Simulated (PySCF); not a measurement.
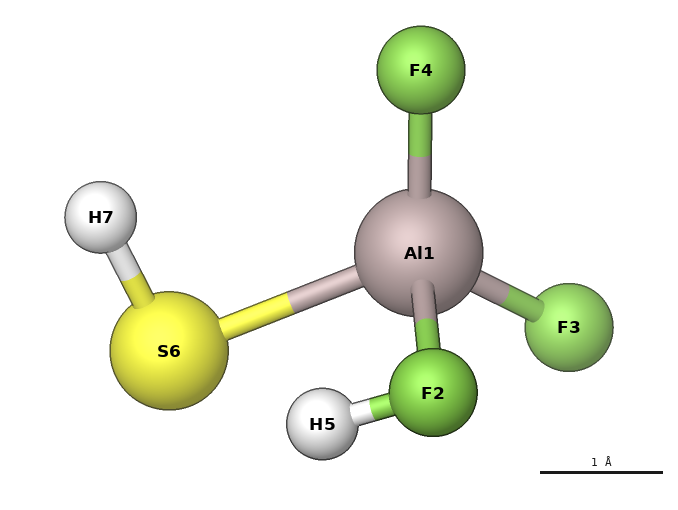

The picture comes from a calculation with PySCF.

The view is orthographic, and the bar gives the scale. Geometry: start.

Reconstruct the coordinates (Å) as seen: x to the right, y up, z towards the viewer, origin at the mean of the atomic positions.

```xyz
7
AlF3H2S
Al   0.58   0.31  -0.38
F    0.70  -0.84   1.26
F    1.83  -0.30  -1.25
F    0.60   1.82   0.28
H   -0.21  -1.10   0.99
S   -1.47  -0.50  -0.69
H   -2.04   0.60  -0.21
```

Timing: the PBE0-D4/def2-SVP run behind this (7 atoms in its input) took 56 s on 4 threads of Arm Neoverse V2. The host was shared with other jobs, which can slow a run.
